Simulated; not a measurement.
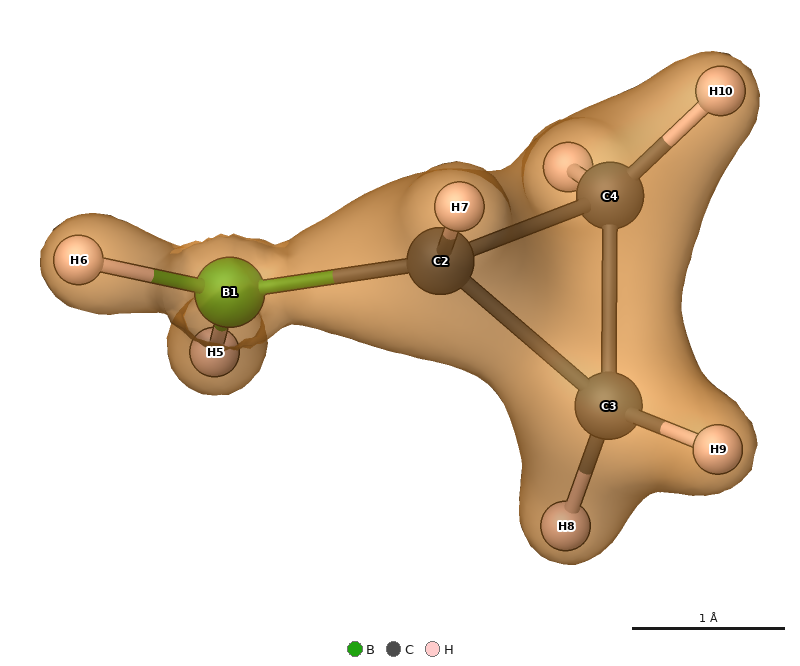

Figure 1: C3H7B. Isosurface of the electron density at 1 e/Å³ (orange), seen from one side.

Geometry: PBE0-D4/def2-TZVP.

The calculation used an electronic-structure code, RKS PBE0-D4/def2-TZVPP.

Input

```
crystal:
  periodic: [false, false, false]
  atoms:
    - {symbol: B, position_ang: [-1.072231, 1.130882, -0.364221]}
    - {symbol: C, position_ang: [0.220553, 0.552815, 0.183049]}
    - {symbol: C, position_ang: [0.163785, -0.858755, 0.779919]}
    - {symbol: C, position_ang: [0.810823, -0.671645, -0.523731]}
    - {symbol: H, position_ang: [-1.866260, 0.386484, -0.871963]}
    - {symbol: H, position_ang: [-1.327779, 2.299411, -0.304871]}
    - {symbol: H, position_ang: [0.960156, 1.198471, 0.644114]}
    - {symbol: H, position_ang: [-0.803827, -1.342570, 0.815462]}
    - {symbol: H, position_ang: [0.786902, -1.023038, 1.649865]}
    - {symbol: H, position_ang: [1.891700, -0.705630, -0.575371]}
    - {symbol: H, position_ang: [0.301577, -1.023425, -1.411754]}
basis:
  gaussian: {orbitals: def2-TZVPP}
hamiltonian: {xc: pbe0, dispersion: d4}
output: {orbitals: {seedname: orbitals}}
```

Run with:

```sh
dft run in.yaml --threads 2 --pin off --events-out ev --progress --plain --max-ram 4352MiB
```

Q: Which contacts does the surface bridge?

A: At this value the surface is in one piece. It bridges the sampled C–C (1.47 Å), C–B (1.52 Å), C–H (1.08 Å) and C–C (1.53 Å) contacts, where the density stays above the isovalue. On the grid the lowest density along these lines, outside the cores, is 1.7 e/Å³ (C–C, 1.47 Å), 1.3 e/Å³ (C–B, 1.52 Å), 2 e/Å³ (C–H, 1.08 Å) and 1.5 e/Å³ (C–C, 1.53 Å).

Timing: the PBE0-D4/def2-TZVPP single point behind this (11 atoms in its input) needed 3.2 s on 2 threads of Arm Neoverse V1. The host was shared, and the program was a development build.
